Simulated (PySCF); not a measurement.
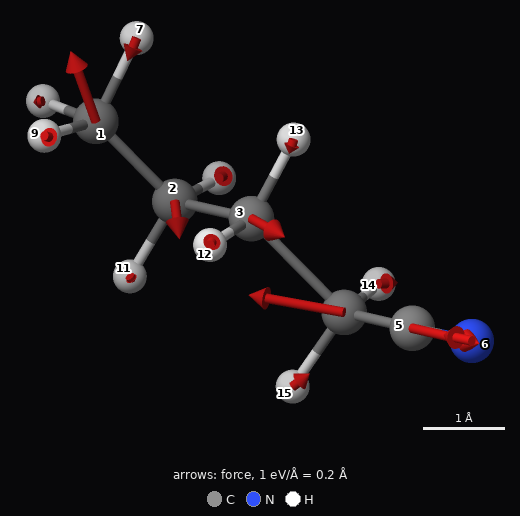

Starting geometry of C₅H₉N with the computed forces as red arrows. A ball-and-stick model, seen from a free direction.

The start comes from MMFF94s. Its atoms were then displaced at random by about 0.03 Å.

These are results of PySCF, PBE0-D3(BJ)/def2-SVP geometry optimisation, gas phase, not measurements. 

What follows when this structure is relaxed?

Answer. It isn't relaxed: the largest force vector, on a C atom, is 6.42 eV/Å. The final displacements follow the starting forces only in part (cosine between the two patterns 0.59). After 6 geometry steps the energy has fallen by 0.889 eV. A C atom moves most after the best rigid fit: 0.10 Å. Largest moves by element: C 0.10 Å, H 0.09 Å, N 0.05 Å. Among the contacts that change: C–C 1.653 → 1.530 Å, C–C 1.362 → 1.458 Å, C–C 1.433 → 1.519 Å, C–H 1.166 → 1.102 Å. Bond angles that change, for instance: C–C–H 101.1° → 110.4°, C–C–H 117.4° → 108.1°, C–C–H 102.4° → 110.4°. Cost: 40 s on 1 thread of Arm Neoverse V1 (shared host).
